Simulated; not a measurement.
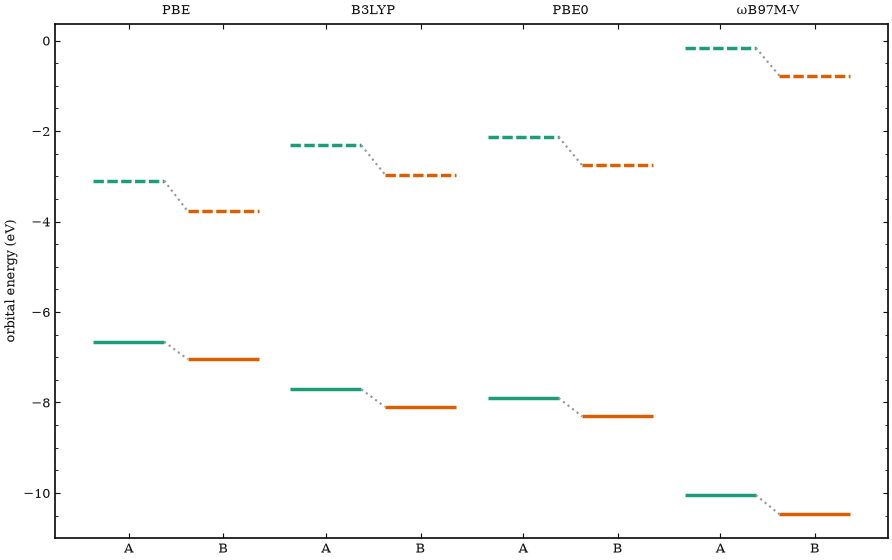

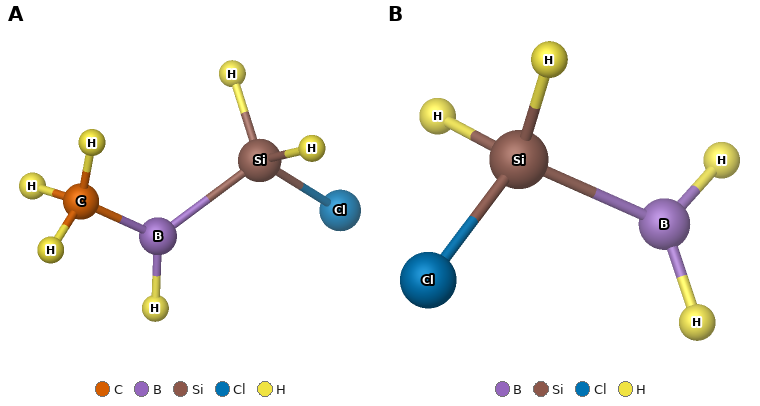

One change: A, CH₆BClSi (SMILES CB[SiH2]Cl), becomes B, BSiH₄Cl (SMILES B[SiH2]Cl). CH₃ on B is replaced by H. HOMO (solid) and LUMO (dashed) computed in def2-TZVPP at PBE0-D4/def2-TZVP geometries, both minima by their frequencies, gas phase.

**What does the change do to HOMO and LUMO?**

PBE: the HOMO falls by 0.39 eV, the LUMO falls by 0.68 eV, and the separation goes from 3.56 to 3.27 eV. B3LYP: the HOMO falls by 0.39 eV, the LUMO falls by 0.65 eV, and the separation goes from 5.39 to 5.13 eV. PBE0: the HOMO falls by 0.41 eV, the LUMO falls by 0.63 eV, and the separation goes from 5.77 to 5.55 eV. ωB97M-V: the HOMO falls by 0.43 eV, the LUMO falls by 0.62 eV, and the separation goes from 9.89 to 9.69 eV.

**Do the functionals agree on the effect?**

They agree on the direction for both levels; the HOMO shift lies between −0.43 and −0.39 eV and the LUMO shift between −0.68 and −0.62 eV, while the separations themselves differ by up to 6.4 eV between functionals.

Known limits of this run: one conformer of each flexible molecule.
